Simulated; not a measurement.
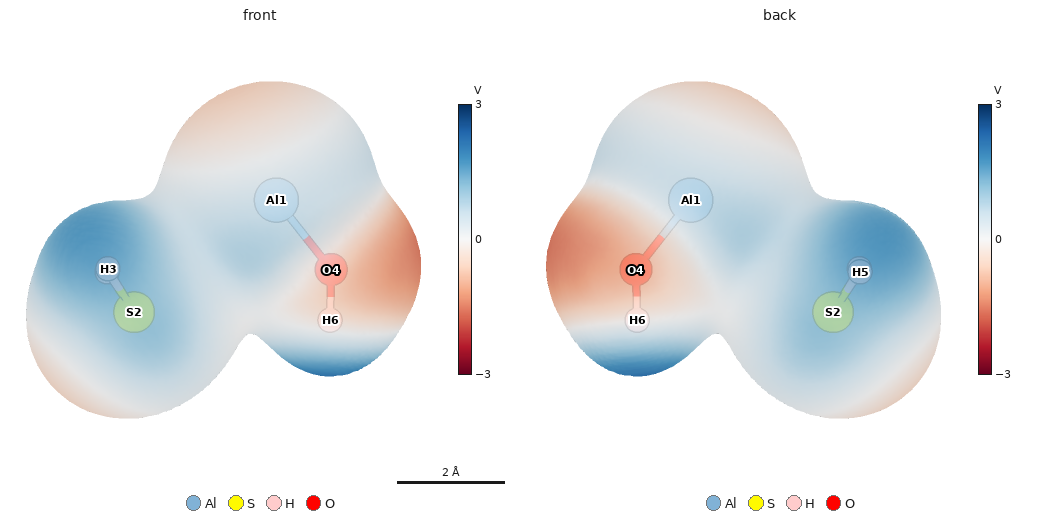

AlHO···H$_{2}$S. The electrostatic potential painted on the density surface at 0.002 e/bohr³, seen from the front and from behind; the colour scale runs from red (negative) to blue (positive).

The product side of a reaction path; geometry: PBE0-D4/def2-TZVP.

Method: RKS PBE0-D4/def2-TZVPP.

```xyz
6

Al   -0.9452   -0.0286    1.5386
S     1.3078    0.4404   -0.9575
H     1.6894    1.5363   -0.2839
O    -2.0392   -0.7194    0.4388
H     2.1213   -0.3492   -0.2395
H    -2.1340   -0.8794   -0.4965
```

Q: Describe the electrostatic potential map.

A: The most negative region (about −1.5 V) lies over O4, the most positive (about +2.1 V) over H6. O4 is a likely acceptor of a hydrogen bond.

Cost: the PBE0-D4/def2-TZVPP run behind this (6 atoms in its input) took 1.2 s of wall time on 2 threads of Intel Xeon Platinum 8375C. The host was shared, so the time is rough. The program was a development build.
